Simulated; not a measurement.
# HfN/AlN/NbN: conductance against the thickness of the layer

Aim: the conductance of HfN/AlN/NbN junctions as the barrier thickens. The lower electrode is HfN rock salt(111), the upper one NbN rock salt(111); the barrier is AlN wurtzite(0001) (whole bilayers). In the first transport cell, after relaxation, the nearest pair of electrode and barrier is N–Al at 2.53 Å, at a slant, at the lower face and Nb–N at 2.09 Å, along the normal, at the upper one. All share a net of side 3.13 Å, which strains the lower electrode by -2.3 %, the upper one by +0.1 % and the barrier by +0.0 %, against typed lattice constants near PBE's. The first steps treat the bulk electrodes alone.

Program: an electronic-structure code. Level of theory: PBE DFT, plane waves, PAW files, in the first sound run; inputs show where later runs differ. Results are calculated unless marked as measured.

### Step 1. The starting structure

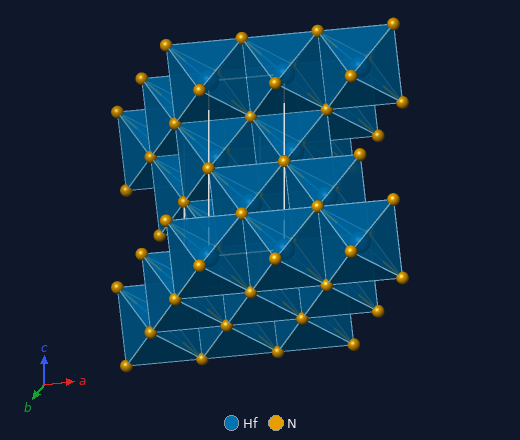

The starting structure, seen from a free direction (hafnium blue, nitrogen orange). 2×2×1 cells are drawn. Some periodic images of atoms are drawn too.

As a file:

```cif
data_structure
_symmetry_space_group_name_H-M 'R-3m:H'
_symmetry_Int_Tables_number 166
_cell_length_a 3.1300
_cell_length_b 3.1300
_cell_length_c 7.9717
_cell_angle_alpha 90.000
_cell_angle_beta 90.000
_cell_angle_gamma 120.000
_cell_volume 67.63
loop_
_atom_site_label
_atom_site_type_symbol
_atom_site_symmetry_multiplicity
_atom_site_Wyckoff_symbol
_atom_site_fract_x
_atom_site_fract_y
_atom_site_fract_z
_atom_site_occupancy
Hf1 Hf 3 a 0.00000 0.00000 0.00000 1
N1 N 3 b 0.33333 0.66667 0.16667 1
```

### Step 2. The strained electrode, electrode HfN rock salt(111)

The electrode is held to the junction's net and relaxed along the normal; its spacing is used for the ideal lead layers.

Input file input.yaml:

```yaml
crystal:
  lattice:
    - [3.13, 0.0, 0.0]
    - [-1.565, 2.7106595138, 0.0]
    - [0.0, 0.0, 7.9716912426]
  atoms:
    - { symbol: Hf, position: [0.0, 0.0, 0.0] }
    - { symbol: "N", position: [0.3333333333, 0.6666666667, 0.1666666667] }
    - { symbol: Hf, position: [0.6666666667, 0.3333333333, 0.3333333333] }
    - { symbol: "N", position: [0.0, 0.0, 0.5] }
    - { symbol: Hf, position: [0.3333333333, 0.6666666667, 0.6666666667] }
    - { symbol: "N", position: [0.6666666667, 0.3333333333, 0.8333333333] }
kpoints:
  mp_grid: { grid: [12, 12, 4] }
scf:
  occupations: { method: fermi_dirac, width: 0.1 }
  max_iter: 150
hamiltonian:
  xc: pbe
relax:
  f_tol: 0.01
  max_steps: 40
  cell: { fix: [a, b, angles] }
```

Launch:

```console
dft run input.yaml --threads 4 --pin off --max-ram 12288MiB --backend cpu --events-out ev --progress --plain --runs-dir out
```

Numbers of over 12 decimals in the logs are rounded to 6 here.

Output:

```text
Engine: dft, aarch64-unknown-linux-gnu
Pseudopotentials: kind: paw
Pseudopotential: Hf, paw, valence charge 26, recommended cutoff 420 eV (normal), Hf.paw
Pseudopotential: N, paw, valence charge 5, recommended cutoff 420 eV (normal), N.paw
Functional definition: PBE
  parameter kappa = 0.804
  parameter beta = 0.066725
  exchange = pbe_x(kappa = kappa, mu = beta*pi^2/3)
  correlation = pbe_c(beta = beta)
Crystal: 6 atoms, lattice volume = 67.635 Å³
Basis set: ecut = 420 eV, 1299 PW (Γ), exchange–correlation on 48×48×108 points (8 copies of the dense FFT grid, shifted against one another)
Bands: 56, of which v1, the nominal top of the filled ones, is band 47 counted from 1 (46 counted from 0)
Symmetry: 36 space group operations
Space group: R-3m (ITA 166), of the structure as read, at distance tolerance 4.1e-5 Å
k-points: 69 of 576
Non-local potential: Hf, projectors of the file, l = 0: 3, l = 1: 2, l = 2: 2, l = 3: 3
Non-local potential: N, projectors of the file, l = 0: 2, l = 1: 2, l = 2: 1
PAW form: soft (Blöchl's): semilocal exchange-correlation on the pseudo side does not see the compensation charge
PAW one-centre angular grid: Hf, 590 points (default); XC on 64 Gauss nodes
PAW one-centre angular grid: N, 110 points (default); XC on 64 Gauss nodes
Initial density: superposition of atomic densities (neutral atoms: chi_scale 0, normalization atom), corrected by the library's trained network
Initial wavefunctions: pseudopotential atomic-orbital guess
Functional: x = pbe(κ = 0.804, μ = 0.219515), c = pbe(β = 0.066725)
SCF iter   1: F=—  HF=-48325.944344 eV  |F-HF|=—  |Δ(HF+E_count)|=         —  Δρ=5.27e-3  dr2=2.19e-2  ethr=1.77e-3  ⟨swp⟩=5.0  Hψ=11674  notcnv=0  defer=3
preconditioner: auto → Kerker (q_TF=auto, 2.877 Å⁻¹)  [metal: Δε(μ)=0.054 eV  Ē_g=18.196 eV  σ=0.100 eV  W_gap=0.13  n_scr=36 (ndim 8)  ℏωp=42.1 eV  f_vac=0.000  D(μ)=1.66/eV (n_scr^D=4)]
SCF iter   2: F=—  HF=-48325.939111 eV  |F-HF|=—  |Δ(HF+E_count)|=   5.23e-3  Δρ=1.50e-3  dr2=1.20e-3  ethr=2.35e-5  ⟨swp⟩=2.0  Hψ=6746  notcnv=0  defer=6
SCF iter   3: F=—  HF=-48325.938672 eV  |F-HF|=—  |Δ(HF+E_count)|=   4.39e-4  Δρ=7.83e-4  dr2=2.53e-4  ethr=1.29e-6  ⟨swp⟩=2.0  Hψ=5988  notcnv=0  defer=6
SCF iter   4: F=—  HF=-48325.938618 eV  |F-HF|=—  |Δ(HF+E_count)|=   5.37e-5  Δρ=3.46e-4  dr2=3.33e-5  ethr=2.72e-7  ⟨swp⟩=2.0  Hψ=6968  notcnv=0  defer=6
SCF iter   5: F=—  HF=-48325.938574 eV  |F-HF|=—  |Δ(HF+E_count)|=   4.41e-5  Δρ=6.81e-5  dr2=1.22e-6  ethr=3.58e-8  ⟨swp⟩=2.3  Hψ=6658  notcnv=0  defer=6
SCF iter   6: F=—  HF=-48325.938574 eV  |F-HF|=—  |Δ(HF+E_count)|=   2.58e-7  Δρ=1.22e-5  dr2=6.78e-8  ethr=1.08e-10  ⟨swp⟩=4.6  Hψ=19232  notcnv=0
SCF iter   7: F=-48325.938574 eV  HF=-48325.938574 eV  |F-HF|=3.42e-9  |Δ(HF+E_count)|=   8.24e-9  Δρ=3.03e-6  dr2=5.49e-9  ethr=7.29e-11  ⟨swp⟩=4.6  Hψ=14197  notcnv=0
SCF 1 converged in 7 iterations: F = -48325.938574 eV  dr2 = 5.49e-9
  greatest PAW one-centre occupation: 0.998 electrons in one spin orbital (limit 2), on the Hf atom at site 4 (counted from 0), in its partial waves of l = 0
relax step   1: F+E_penalty+E_count = -48325.93857393 eV  Δ(F+E_penalty+E_count) = +0.000e0 eV  max|allowed force component| = 4.731e-28 eV/Å  Δτ_max = 0.0000 Å  P = +12.231 GPa  Ω = 67.635 Å³  fix = [a, b, alpha, beta, gamma]  reactions: a +15.483, b +15.483 GPa  (7 SCF iters, dr2 threshold 1.00e-7 eV, accepted)
Crystal: 6 atoms, lattice volume = 69.022 Å³
Basis set: ecut = 420 eV, 1359 PW (Γ), exchange–correlation on 48×48×108 points (8 copies of the dense FFT grid, shifted against one another)
Initial density: handed on by an earlier stage of this run
Initial wavefunctions: those handed on with the density
iter 1 solved again at ethr=9.43e-6 eV; its pass at ethr=3.10e-3 eV (dr2=8.77e-3 eV) is discarded
SCF iter   1: F=—  HF=-48325.944633 eV  |F-HF|=—  |Δ(HF+E_count)|=         —  Δρ=3.60e-3  dr2=8.61e-3  ethr=9.43e-6  ⟨swp⟩=1.2  Hψ=17566  notcnv=0
preconditioner: auto → Kerker (q_TF=auto, 2.867 Å⁻¹)  [metal: Δε(μ)=0.042 eV  Ē_g=18.146 eV  σ=0.100 eV  W_gap=0.10  n_scr=36 (ndim 8)  ℏωp=41.7 eV  f_vac=0.000  D(μ)=1.63/eV (n_scr^D=4)]
SCF iter   2: F=—  HF=-48325.942739 eV  |F-HF|=—  |Δ(HF+E_count)|=   1.89e-3  Δρ=1.32e-3  dr2=1.14e-3  ethr=9.25e-6  ⟨swp⟩=2.0  Hψ=6161  notcnv=0
SCF iter   3: F=—  HF=-48325.942525 eV  |F-HF|=—  |Δ(HF+E_count)|=   2.14e-4  Δρ=6.40e-4  dr2=3.07e-4  ethr=1.23e-6  ⟨swp⟩=2.4  Hψ=6525  notcnv=0
SCF iter   4: F=—  HF=-48325.942388 eV  |F-HF|=—  |Δ(HF+E_count)|=   1.37e-4  Δρ=2.97e-4  dr2=5.65e-5  ethr=3.30e-7  ⟨swp⟩=2.0  Hψ=7078  notcnv=0
SCF iter   5: F=—  HF=-48325.942318 eV  |F-HF|=—  |Δ(HF+E_count)|=   6.98e-5  Δρ=1.04e-4  dr2=3.88e-6  ethr=6.07e-8  ⟨swp⟩=2.0  Hψ=7084  notcnv=0
SCF iter   6: F=—  HF=-48325.942321 eV  |F-HF|=—  |Δ(HF+E_count)|=   2.67e-6  Δρ=2.76e-5  dr2=4.49e-7  ethr=6.45e-10  ⟨swp⟩=4.9  Hψ=15511  notcnv=0
SCF iter   7: F=-48325.942321 eV  HF=-48325.942321 eV  |F-HF|=3.04e-8  |Δ(HF+E_count)|=   2.14e-7  Δρ=8.02e-6  dr2=3.46e-8  ethr=4.83e-10  ⟨swp⟩=4.6  Hψ=14145  notcnv=0
SCF 2 converged in 7 iterations: F = -48325.942321 eV  dr2 = 3.46e-8
relax step   2: F+E_penalty+E_count = -48325.94232065 eV  Δ(F+E_penalty+E_count) = -3.747e-3 eV  max|allowed force component| = 3.417e-27 eV/Å  Δτ_max = 0.0000 Å  P = +6.129 GPa  Ω = 69.022 Å³  energy of the carried Pulay correction = -4.431e-3 eV  fix = [a, b, alpha, beta, gamma]  reactions: a +11.051, b +11.051 GPa  (7 SCF iters, dr2 threshold 6.00e-7 eV, accepted)
Crystal: 6 atoms, lattice volume = 68.476 Å³
Basis set: ecut = 420 eV, 1335 PW (Γ), exchange–correlation on 48×48×108 points (8 copies of the dense FFT grid, shifted against one another)
iter 1 solved again at ethr=1.38e-6 eV; its pass at ethr=3.10e-3 eV (dr2=1.28e-3 eV) is discarded
SCF iter   1: F=—  HF=-48325.950944 eV  |F-HF|=—  |Δ(HF+E_count)|=         —  Δρ=1.39e-3  dr2=1.25e-3  ethr=1.38e-6  ⟨swp⟩=2.1  Hψ=16946  notcnv=0
preconditioner: auto → Kerker (q_TF=auto, 2.871 Å⁻¹)  [metal: Δε(μ)=0.022 eV  Ē_g=18.164 eV  σ=0.100 eV  W_gap=0.05  n_scr=36 (ndim 8)  ℏωp=41.9 eV  f_vac=0.000  D(μ)=1.65/eV (n_scr^D=4)]
SCF iter   2: F=—  HF=-48325.950671 eV  |F-HF|=—  |Δ(HF+E_count)|=   2.72e-4  Δρ=5.19e-4  dr2=1.71e-4  ethr=1.34e-6  ⟨swp⟩=2.0  Hψ=6167  notcnv=0
SCF iter   3: F=—  HF=-48325.950580 eV  |F-HF|=—  |Δ(HF+E_count)|=   9.17e-5  Δρ=2.46e-4  dr2=4.48e-5  ethr=1.84e-7  ⟨swp⟩=2.9  Hψ=7193  notcnv=0
SCF iter   4: F=—  HF=-48325.950574 eV  |F-HF|=—  |Δ(HF+E_count)|=   5.46e-6  Δρ=1.09e-4  dr2=7.41e-6  ethr=4.82e-8  ⟨swp⟩=2.0  Hψ=7077  notcnv=0
SCF iter   5: F=-48325.950564 eV  HF=-48325.950564 eV  |F-HF|=1.58e-7  |Δ(HF+E_count)|=   1.00e-5  Δρ=4.04e-5  dr2=5.86e-7  ethr=6.45e-10  ⟨swp⟩=3.8  Hψ=18380  notcnv=0
SCF 3 converged in 5 iterations: F = -48325.950564 eV  dr2 = 5.86e-7
relax step   3: F+E_penalty+E_count = -48325.95056431 eV  Δ(F+E_penalty+E_count) = -8.244e-3 eV  max|allowed force component| = 2.520e-26 eV/Å  Δτ_max = 0.0000 Å  P = +8.449 GPa  Ω = 68.476 Å³  energy of the carried Pulay correction = -2.698e-3 eV  fix = [a, b, alpha, beta, gamma]  reactions: a +12.718, b +12.718 GPa  (5 SCF iters, dr2 threshold 6.00e-7 eV, accepted)
[...]
relax step   4: F+E_penalty+E_count = -48325.95061127 eV  Δ(F+E_penalty+E_count) = -4.695e-5 eV  max|allowed force component| = 3.075e-28 eV/Å  Δτ_max = 0.0000 Å  P = +8.508 GPa  Ω = 68.463 Å³  energy of the carried Pulay correction = -2.655e-3 eV  fix = [a, b, alpha, beta, gamma]  reactions: a +12.761, b +12.761 GPa  (5 SCF iters, dr2 threshold 2.03e-8 eV, accepted)
[...]
relax step   5: F+E_penalty+E_count = -48325.95349192 eV  Δ(F+E_penalty+E_count) = -2.881e-3 eV  max|allowed force component| = 3.789e-29 eV/Å  Δτ_max = 0.0000 Å  P = +8.559 GPa  Ω = 68.463 Å³  fix = [a, b, alpha, beta, gamma]  reactions: a +12.786, b +12.786 GPa  stress off target by 1.05e-1 GPa on what of the cell is left free  SCF on the basis re-selected at this cell (its energy is not comparable with the rows above)  (6 SCF iters)
[...]
relax step   6: F+E_penalty+E_count = -48325.95344970 eV  Δ(F+E_penalty+E_count) = +4.222e-5 eV  max|allowed force component| = 4.101e-28 eV/Å  Δτ_max = 0.0000 Å  P = +8.494 GPa  Ω = 68.478 Å³  energy of the carried Pulay correction = -4.731e-5 eV  fix = [a, b, alpha, beta, gamma]  reactions: a +12.739, b +12.739 GPa  (4 SCF iters, dr2 threshold 2.74e-8 eV, accepted)
iter 1 solved again at ethr=1.39e-8 eV; its pass at ethr=3.10e-3 eV (dr2=1.29e-5 eV) is discarded
SCF iter   1: F=—  HF=-48325.953535 eV  |F-HF|=—  |Δ(HF+E_count)|=         —  Δρ=3.31e-6  dr2=6.10e-9  ethr=1.39e-8  ⟨swp⟩=4.1  Hψ=24883  notcnv=0
SCF iter   2: F=—  HF=-48325.953469 eV  |F-HF|=—  |Δ(HF+E_count)|=   6.61e-5  Δρ=1.41e-6  dr2=1.50e-9  ethr=6.56e-12  ⟨swp⟩=3.5  Hψ=9952  notcnv=0
SCF iter   3: F=—  HF=-48325.953469 eV  |F-HF|=—  |Δ(HF+E_count)|=  6.04e-10  Δρ=9.78e-7  dr2=8.12e-10  ethr=1.62e-12  ⟨swp⟩=2.1  Hψ=6027  notcnv=0
SCF iter   4: F=—  HF=-48325.953469 eV  |F-HF|=—  |Δ(HF+E_count)|=  1.24e-10  Δρ=3.23e-7  dr2=6.53e-11  ethr=1.00e-12  ⟨swp⟩=2.0  Hψ=7074  notcnv=0
SCF iter   5: F=-48325.953469 eV  HF=-48325.953469 eV  |F-HF|=7.28e-12  |Δ(HF+E_count)|=  1.46e-11  Δρ=1.54e-7  dr2=5.92e-12  ethr=1.00e-12  ⟨swp⟩=5.1  Hψ=14682  notcnv=0
SCF 7 converged in 5 iterations: F = -48325.953469 eV  dr2 = 5.92e-12
relax step   7: F+E_penalty+E_count = -48325.95346892 eV  Δ(F+E_penalty+E_count) = -1.922e-5 eV  max|allowed force component| = 1.115e-28 eV/Å  Δτ_max = 0.0000 Å  P = +8.494 GPa  Ω = 68.478 Å³  fix = [a, b, alpha, beta, gamma]  reactions: a +12.739, b +12.739 GPa  stress off target by 4.60e-3 GPa on what of the cell is left free  SCF on the basis re-selected at this cell (its energy is not comparable with the rows above)  (5 SCF iters)
basis re-selected at this cell: Δ(F+E_penalty+E_count) = -1.922e-5 eV, ΔP = +0.001 GPa vs the last step (what re-selecting the basis moved, of the pressure what is left beyond the Pulay correction that the steps carried, after the strain that the cell walked since its last selection, with what the two solves' SCF thresholds leave and, on support functions, any second-order correction that the steps lacked; it is no m [...]
SCF converged after 5 iterations
Free energy (F): -48325.953469 eV
Harris-Foulkes:  -48325.953469 eV  (|F-HF|=7.28e-12)
Internal energy: -48325.898674 eV  (E = F + TS)
E sigma→0 (E₀):  -48325.926072 eV
Entropy (-TS):   -0.054794 eV (-9.132 meV/atom)
Fermi energy:    24.095124 eV
--- Per-component energies (eV) ---
  E_band       = 570.489586
  E_kinetic    = 1674.441735
  E_local      = -14077.026126  (includes V_loc(G=0)·N_el)
  E_nonlocal   = -3594.769096
  E_hartree    = 6696.325495
  E_xc         = -1086.330620
  E_vxc        = -1036.396348  (∫ρ·V_xc dr)
  E_paw        = -21165.100740  (= ΣΔE_a)
  E_vpaw       = 4211.588297  (= ΣTr[D̂ρ^β])
  E_aug_tail   = 0.000287  (compensation charges beyond the density's cutoff)
  E_ewald      = -16773.439609
  E_smearing   = -0.054794  (= −TS)
  E_closure    = -0.000000  (closes the sum)
  Σ components = -48325.953469   (vs F -48325.953469, Δ=0.00e0)
--- Forces (eV/Å), atoms counted from 1 ---
  atom   1  Hf     0.00000000     0.00000000    -0.00000000
  atom   2  N     -0.00000000     0.00000000     0.00000000
  atom   3  Hf    -0.00000000    -0.00000000    -0.00000000
  atom   4  N      0.00000000     0.00000000     0.00000000
  atom   5  Hf     0.00000000     0.00000000    -0.00000000
  atom   6  N     -0.00000000     0.00000000     0.00000000
  max |Σ_I F_I| component: 2.69e-28 eV/Å
--- Stress (GPa, compression-positive) ---
       12.738964      -0.000000       0.000000
        0.000000      12.738964       0.000000
       -0.000000       0.000000       0.004603
  P = ⅓ Tr σ = 8.4942 GPa (84.942 kbar)
--- Relaxed structure (5 steps of the walk, 5 accepted, 2 SCFs on fresh bases) ---
  F+E_penalty+E_count = -48325.95346892 eV   max|allowed force component| = 1.115e-28 eV/Å   (the final SCF, on the basis selected at the relaxed cell)
  cell:  # Å, volume = 68.4778 Å³
    - [3.130000, 0, 0]
    - [-1.565000, 2.710660, 0]
    - [0, 0, 8.071055]
  atoms:
    - { symbol: Hf, position: [0, 0, 0] }
    - { symbol: N, position: [0.333333, 0.666667, 0.166667] }
    - { symbol: Hf, position: [0.666667, 0.333333, 0.333333] }
    - { symbol: N, position: [0, 0, 0.500000] }
    - { symbol: Hf, position: [0.333333, 0.666667, 0.666667] }
    - { symbol: N, position: [0.666667, 0.333333, 0.833333] }
```

Wall time 23 s (4 threads of Arm Neoverse V1, shared host); peak memory 0.54 GiB; 87 s of CPU time.

This run has no spin polarisation although its electron count is odd.

The steps of the relaxation:

```csv
step,energy less that of the first step (eV),largest force component (eV/Å),pressure (GPa),volume (Å³)
1,0.0000,0.0000,12.23,67.63
2,-0.0037,0.0000,6.13,69.02
3,-0.0120,0.0000,8.45,68.48
4,-0.0120,0.0000,8.51,68.46
5*,-0.0149,0.0000,8.56,68.46
6,-0.0149,0.0000,8.49,68.48
7*,-0.0149,0.0000,8.49,68.48
```

Relaxation steps marked * repeat the geometry before them on a plane-wave basis chosen anew for their cell, so energy and pressure can jump there.

Forces are held to the 36 operations that the run works with; a distortion that breaks them can't arise in this run.

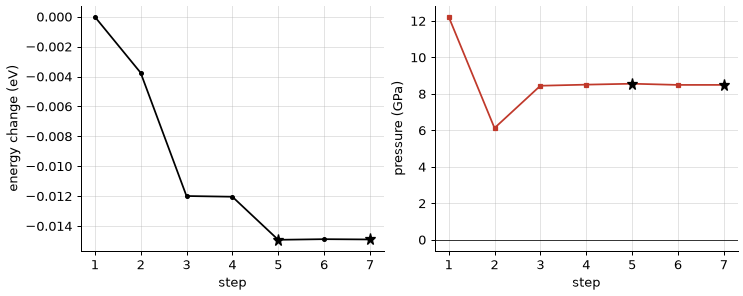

Energy and pressure along the relaxation. Stars mark steps on a basis chosen anew.

```csv
"conventional cell, symmetrised",before,after,change
a (Å),3.130,3.130,-0.0 %
b (Å),3.130,3.130,-0.0 %
c (Å),7.972,8.071,+1.2 %
volume (Å³/atom),11.27,11.41,+1.2 %
```

The relaxed structure:

```xyz
6
Lattice="3.1300 0.0000 0.0000 -1.5650 2.7107 0.0000 0.0000 0.0000 8.0711" Properties=species:S:1:pos:R:3 pbc="T T T"
Hf    0.0000    0.0000    0.0000
N     0.0000    1.8071    1.3452
Hf    1.5650    0.9036    2.6904
N     0.0000    0.0000    4.0355
Hf    0.0000    1.8071    5.3807
N     1.5650    0.9036    6.7259
```

This step gave:

- free energy: -48325.9535 eV
- Fermi energy: 24.10 eV
- pressure: 8.494 GPa

(Part 1 of 7 ends here.)

[Logs are printed without paths, hosts, clocks, repeated set-up lines and the standing remarks that a program may print on its own settings, such as how far it seeks lower states.]

[Hosts, paths, dates, database ids (printed as entryN), source tags and the programs' standing remarks are cut or masked in the printed files.]
